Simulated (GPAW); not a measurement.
# How the plane-wave cutoff moves the magnetism of free-standing square Fe monolayer, spacing 2.822 A, part 2 of 2

Two starts of free-standing square Fe monolayer, spacing 2.822 A are run at each rung of the plane-wave cutoff. Which rung is enough?

GPAW 26.7.0; PBE; plane waves with GPAW's PAW setups, scalar-relativistic.

So far, largest spin moment in the augmentation sphere (μB): step 2 (rung 1 (250 eV), start ferro +) 3.08; step 4 (rung 2 (325 eV), start ferro +) 3.08; step 5 (rung 2 (325 eV), start antiferro q=(0,1/2,0) +-) 3.03; step 6 (rung 3 (400 eV), start ferro +) 3.08; step 7 (rung 3 (400 eV), start antiferro q=(0,1/2,0) +-) 3.03.

## 8. Rung 4 (500 eV), start ferro +

order1.py

```python
import json
import numpy as np
from ase import Atoms
from ase.parallel import paropen, parprint
from gpaw import GPAW

atoms = Atoms(['Fe'],
    cell=[[2.822, 0.0, 0.0],
         [0.0, 2.822, 0.0],
         [0.0, 0.0, 14.0]],
    scaled_positions=[[0.0, 0.0, 0.5]],
    pbc=True,
    magmoms=[2.8])
atoms.calc = GPAW(mode={'name': 'pw', 'ecut': 500},
    xc='PBE',
    kpts={'size': (10, 10, 1), 'gamma': True},
    occupations={'name': 'fermi-dirac', 'width': 0.05},
    convergence={'density': 1e-05, 'energy': 1e-05},
    maxiter=200,
    txt='order1.txt')
e = atoms.get_potential_energy(force_consistent=True)
res = {'free_energy': e, 'energy_sigma0': atoms.get_potential_energy(), 'fermi_energy': atoms.calc.get_fermi_level()}
res['moments'] = atoms.get_magnetic_moments().tolist()
res['total'] = atoms.get_magnetic_moment()
parprint('site moments (muB):', np.round(res['moments'], 3))
parprint(f"total moment: {res['total']:.3f} muB")
parprint(f'free energy: {e:.6f} eV')
atoms.calc.write('order1.gpw')
with paropen('results.json', 'w') as f:
    json.dump(res, f)
```

Command:

```bash
$ OMP_NUM_THREADS=1 python3 order1.py > order1.log
```

What it wrote:

```text
site moments (muB): [3.079]
total moment: 3.272 muB
free energy: -6.415450 eV

--- order1.txt ---
Input parameters:
  mode=PW(ecut=500),
  convergence={'density': 1e-05, 'energy': 1e-05},
  kpts=MonkhorstPack(size=(10, 10, 1), gamma=True),
  maxiter=200,
  occupations=Occupations(name='fermi-dirac', width=0.05),
  xc=XC(name='PBE')

Diagonalizing LCAO Hamiltonian
Converting LCAO to pw mode
   .------.
  /|      |
[...]
|          3 |        -4.480 |     1.000 |        -1.553 |     0.000 |
|          4 |        -4.480 |     1.000 |        -1.525 |     0.000 |
|          5 |        -4.142 |     1.000 |        -1.525 |     0.000 |
|          6 |        -1.901 |     0.000 |        -0.610 |     0.000 |
|          7 |         1.186 |     0.000 |         1.288 |     0.000 |
|          8 |         2.344 |     0.000 |         2.372 |     0.000 |

No gap
No difference between direct/indirect transitions


[key lines of the parts left out:]
Free energy:      -6.415450
Converged in 13 steps
dipole moment: (-6.808633, -6.808633, -0.000069)  # |e|*Ang
Fermi level: -2.348
```

Run time: 21 s. Hardware: 1 MPI rank of AMD EPYC 7R43, shared host; peak memory 0.19 GiB.

This step gave:

| Property | Result |
| --- | --- |
| magnetization | 3.272 μB |
| final state | ferromagnetic |
| largest moment | 3.079 μB |

The largest moment is that of rung 3, at 1.3 times its CPU time.

## 9. Rung 4 (500 eV), start antiferro q=(0,1/2,0) +-

order2.py

```python
import json
import numpy as np
from ase import Atoms
from ase.parallel import paropen, parprint
from gpaw import GPAW

atoms = Atoms(['Fe', 'Fe'],
    cell=[[2.822, 0.0, 0.0],
         [0.0, 5.644, 0.0],
         [0.0, 0.0, 14.0]],
    scaled_positions=[[0.0, 0.0, 0.5],
         [0.0, 0.5, 0.5]],
    pbc=True,
    magmoms=[2.8, -2.8])
atoms.calc = GPAW(mode={'name': 'pw', 'ecut': 500},
    xc='PBE',
    kpts={'size': (10, 5, 1), 'gamma': True},
    occupations={'name': 'fermi-dirac', 'width': 0.05},
    convergence={'density': 1e-05, 'energy': 1e-05},
    maxiter=200,
    txt='order2.txt')
e = atoms.get_potential_energy(force_consistent=True)
res = {'free_energy': e, 'energy_sigma0': atoms.get_potential_energy(), 'fermi_energy': atoms.calc.get_fermi_level()}
res['moments'] = atoms.get_magnetic_moments().tolist()
res['total'] = atoms.get_magnetic_moment()
parprint('site moments (muB):', np.round(res['moments'], 3))
parprint(f"total moment: {res['total']:.3f} muB")
parprint(f'free energy: {e:.6f} eV')
atoms.calc.write('order2.gpw')
with paropen('results.json', 'w') as f:
    json.dump(res, f)
```

Command:

```bash
$ OMP_NUM_THREADS=1 python3 order2.py > order2.log
```

What it wrote:

```text
site moments (muB): [ 3.032 -3.032]
total moment: 0.000 muB
free energy: -12.545185 eV

--- order2.txt ---
Input parameters:
  mode=PW(ecut=500),
  convergence={'density': 1e-05, 'energy': 1e-05},
  kpts=MonkhorstPack(size=(10, 5, 1), gamma=True),
  maxiter=200,
  occupations=Occupations(name='fermi-dirac', width=0.05),
  xc=XC(name='PBE')

Diagonalizing LCAO Hamiltonian
Converting LCAO to pw mode
    .------.
[...]
|          3 |        -4.986 |     1.000 |        -4.986 |     1.000 |
|          4 |        -4.538 |     1.000 |        -4.538 |     1.000 |
[...]
|         10 |        -1.745 |     0.000 |        -1.745 |     0.000 |
|         11 |        -1.700 |     0.000 |        -1.700 |     0.000 |
|         12 |        -0.856 |     0.000 |        -0.856 |     0.000 |
|         13 |         0.284 |     0.000 |         0.284 |     0.000 |

No gap
No difference between direct/indirect transitions


[key lines of the parts left out:]
Free energy:     -12.545185
Converged in 22 steps
dipole moment: (-13.634934, -13.634962, -0.000138)  # |e|*Ang
Fermi level: -2.224
```

Elapsed: 79 s, on 1 MPI rank; peak memory 0.28 GiB.

Read from the output:

```
magnetization  : 0 μB
final state    : antiferromagnetic
largest moment : 3.032 μB
```

This start lies +142.9 meV a seeded atom from the first, a change of -0.1 meV since rung 3; its largest moment is 3.03 μB.

## 10. Rung 5 (650 eV), start ferro +

order1.py is the script of step 8 with these lines changed:

```diff
@@ -13,3 +13,3 @@
     magmoms=[2.8])
-atoms.calc = GPAW(mode={'name': 'pw', 'ecut': 500},
+atoms.calc = GPAW(mode={'name': 'pw', 'ecut': 650},
     xc='PBE',
```

Command:

```bash
$ OMP_NUM_THREADS=1 python3 order1.py > order1.log
```

What it wrote:

```text
site moments (muB): [3.079]
total moment: 3.272 muB
free energy: -6.426180 eV

--- order1.txt ---
Input parameters:
  mode=PW(ecut=650),
  convergence={'density': 1e-05, 'energy': 1e-05},
  kpts=MonkhorstPack(size=(10, 10, 1), gamma=True),
  maxiter=200,
  occupations=Occupations(name='fermi-dirac', width=0.05),
  xc=XC(name='PBE')

Diagonalizing LCAO Hamiltonian
Converting LCAO to pw mode
   .------.
  /|      |
[...]
|          3 |        -4.480 |     1.000 |        -1.554 |     0.000 |
|          4 |        -4.480 |     1.000 |        -1.526 |     0.000 |
|          5 |        -4.142 |     1.000 |        -1.526 |     0.000 |
|          6 |        -1.901 |     0.000 |        -0.610 |     0.000 |
|          7 |         1.193 |     0.000 |         1.296 |     0.000 |
|          8 |         2.343 |     0.000 |         2.368 |     0.000 |

No gap
No difference between direct/indirect transitions


[key lines of the parts left out:]
Free energy:      -6.426180
Converged in 13 steps
dipole moment: (-6.808417, -6.808417, -0.000069)  # |e|*Ang
Fermi level: -2.349
```

Run time: 34 s. Hardware: 1 MPI rank; peak memory 0.23 GiB.

Numbers from this step:

| Property | Result |
| --- | --- |
| magnetization | 3.272 μB |
| final state | ferromagnetic |
| largest moment | 3.079 μB |

The largest moment is that of rung 4, at 1.6 times its CPU time.

## 11. Rung 5 (650 eV), start antiferro q=(0,1/2,0) +-

order2.py is the script of step 9 with these lines changed:

```diff
@@ -14,3 +14,3 @@
     magmoms=[2.8, -2.8])
-atoms.calc = GPAW(mode={'name': 'pw', 'ecut': 500},
+atoms.calc = GPAW(mode={'name': 'pw', 'ecut': 650},
     xc='PBE',
```

Command:

```bash
$ OMP_NUM_THREADS=1 python3 order2.py > order2.log
```

What it wrote:

```text
site moments (muB): [ 3.032 -3.032]
total moment: 0.000 muB
free energy: -12.567097 eV

--- order2.txt ---
Input parameters:
  mode=PW(ecut=650),
  convergence={'density': 1e-05, 'energy': 1e-05},
  kpts=MonkhorstPack(size=(10, 5, 1), gamma=True),
  maxiter=200,
  occupations=Occupations(name='fermi-dirac', width=0.05),
  xc=XC(name='PBE')

Diagonalizing LCAO Hamiltonian
Converting LCAO to pw mode
    .------.
[...]
|          3 |        -4.985 |     1.000 |        -4.985 |     1.000 |
|          4 |        -4.538 |     1.000 |        -4.538 |     1.000 |
[...]
|         10 |        -1.745 |     0.000 |        -1.745 |     0.000 |
|         11 |        -1.700 |     0.000 |        -1.700 |     0.000 |
|         12 |        -0.855 |     0.000 |        -0.855 |     0.000 |
|         13 |         0.284 |     0.000 |         0.284 |     0.000 |

No gap
No difference between direct/indirect transitions


[key lines of the parts left out:]
Free energy:     -12.567097
Converged in 23 steps
dipole moment: (-13.634531, -13.634559, -0.000138)  # |e|*Ang
Fermi level: -2.224
```

Wall time 2.2 min (1 MPI rank); peak memory 0.36 GiB.

Numbers from this step:

```
magnetization  : 0 μB
final state    : antiferromagnetic
largest moment : 3.032 μB
```

This start lies +142.6 meV a seeded atom from the first, a change of -0.2 meV since rung 4; its largest moment is 3.03 μB.

## 12. Rung 6 (800 eV), start ferro +

order1.py is the script of step 10 with these lines changed:

```diff
@@ -13,3 +13,3 @@
     magmoms=[2.8])
-atoms.calc = GPAW(mode={'name': 'pw', 'ecut': 650},
+atoms.calc = GPAW(mode={'name': 'pw', 'ecut': 800},
     xc='PBE',
```

Command:

```bash
$ OMP_NUM_THREADS=1 python3 order1.py > order1.log
```

What it wrote:

```text
site moments (muB): [3.08]
total moment: 3.271 muB
free energy: -6.448722 eV

--- order1.txt ---
Input parameters:
  mode=PW(ecut=800),
  convergence={'density': 1e-05, 'energy': 1e-05},
  kpts=MonkhorstPack(size=(10, 10, 1), gamma=True),
  maxiter=200,
  occupations=Occupations(name='fermi-dirac', width=0.05),
  xc=XC(name='PBE')

Diagonalizing LCAO Hamiltonian
Converting LCAO to pw mode
   .------.
  /|      |
[...]
|          3 |        -4.480 |     1.000 |        -1.554 |     0.000 |
|          4 |        -4.480 |     1.000 |        -1.526 |     0.000 |
|          5 |        -4.143 |     1.000 |        -1.526 |     0.000 |
|          6 |        -1.900 |     0.000 |        -0.610 |     0.000 |
|          7 |         1.200 |     0.000 |         1.301 |     0.000 |
|          8 |         2.338 |     0.000 |         2.361 |     0.000 |

No gap
No difference between direct/indirect transitions


[key lines of the parts left out:]
Free energy:      -6.448722
Converged in 13 steps
dipole moment: (-6.809130, -6.809130, -0.000069)  # |e|*Ang
Fermi level: -2.348
```

Run time: 37 s. Hardware: 1 MPI rank; peak memory 0.27 GiB.

This step gave:

```yaml
magnetization: 3.271 μB
final_state: ferromagnetic
largest_moment: 3.080 μB
```

The largest moment is that of rung 5, at 1.1 times its CPU time.

## 13. Rung 6 (800 eV), start antiferro q=(0,1/2,0) +-

order2.py is the script of step 11 with these lines changed:

```diff
@@ -14,3 +14,3 @@
     magmoms=[2.8, -2.8])
-atoms.calc = GPAW(mode={'name': 'pw', 'ecut': 650},
+atoms.calc = GPAW(mode={'name': 'pw', 'ecut': 800},
     xc='PBE',
```

Command:

```bash
$ OMP_NUM_THREADS=1 python3 order2.py > order2.log
```

What it wrote:

```text
site moments (muB): [ 3.034 -3.034]
total moment: 0.000 muB
free energy: -12.612193 eV

--- order2.txt ---
Input parameters:
  mode=PW(ecut=800),
  convergence={'density': 1e-05, 'energy': 1e-05},
  kpts=MonkhorstPack(size=(10, 5, 1), gamma=True),
  maxiter=200,
  occupations=Occupations(name='fermi-dirac', width=0.05),
  xc=XC(name='PBE')

Diagonalizing LCAO Hamiltonian
Converting LCAO to pw mode
    .------.
[...]
|          3 |        -4.983 |     1.000 |        -4.984 |     1.000 |
|          4 |        -4.538 |     1.000 |        -4.538 |     1.000 |
[...]
|         10 |        -1.745 |     0.000 |        -1.745 |     0.000 |
|         11 |        -1.699 |     0.000 |        -1.699 |     0.000 |
|         12 |        -0.855 |     0.000 |        -0.855 |     0.000 |
|         13 |         0.284 |     0.000 |         0.284 |     0.000 |

No gap
No difference between direct/indirect transitions


[key lines of the parts left out:]
Free energy:     -12.612193
Converged in 21 steps
dipole moment: (-13.635984, -13.636011, -0.000138)  # |e|*Ang
Fermi level: -2.223
```

It took 2.9 min on 1 MPI rank; peak memory 0.46 GiB.

This step gave:

```
magnetization  : 0 μB
final state    : antiferromagnetic
largest moment : 3.034 μB
```

This start lies +142.6 meV a seeded atom from the first, a change of -0.0 meV since rung 5; its largest moment is 3.03 μB.

## 14. The rungs together

Ladder, by row:

| rung | cutoff (eV) | state from the first start | state from the second start | second less first (meV a seeded atom) | moment, first (μB) | moment, second (μB) | CPU time (s) |
| --- | --- | --- | --- | --- | --- | --- | --- |
| 1 | 250 | ferromagnetic | antiferromagnetic | 143 | 3.076 | 3.025 | 57.91 |
| 2 | 325 | ferromagnetic | antiferromagnetic | 142.5 | 3.077 | 3.025 | 59.05 |
| 3 | 400 | ferromagnetic | antiferromagnetic | 143 | 3.078 | 3.03 | 84.22 |
| 4 | 500 | ferromagnetic | antiferromagnetic | 142.9 | 3.079 | 3.032 | 99.36 |
| 5 | 650 | ferromagnetic | antiferromagnetic | 142.6 | 3.079 | 3.032 | 167.3 |
| 6 | 800 | ferromagnetic | antiferromagnetic | 142.6 | 3.08 | 3.034 | 209.3 |

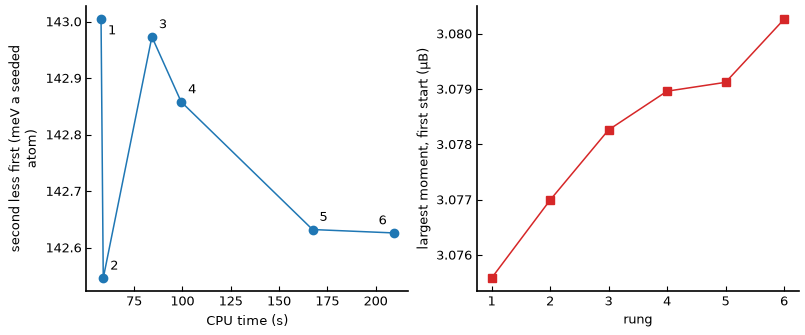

Result against cost, rungs numbered as in the table, and the moment by rung.

## 15. Outcome

- range of the moment in the table, first start: 3.08 to 3.08 μB
- range of CPU time: 58 s to 3.5 min
- range of the energy difference: 143 to 143 meV a seeded atom
- first rung from which all stay within 7.1 meV of the last: 1

What this shows: From rung 1 on the result stays within 0.38 meV of the last rung, inside the margin of 7.1 meV set for it, at 28 % of the last rung's cost. The first start ends lower on every rung of the table; whether functional and cell give the true order is another question.

[Logs and program files are shortened in this print: banners, set-up blocks, solver, clock and traceback lines can be left out without a mark of their own.]

[Logs are printed without paths, hosts, clocks, repeated set-up lines and the standing remarks that a program may print on its own settings, such as how far it seeks lower states.]

[Hosts, paths, dates, database ids (printed as entryN), source tags and the programs' standing remarks are cut or masked in the printed files.]

[Where a cell is said to come from a database of computed structures, the database is the Materials Project.]
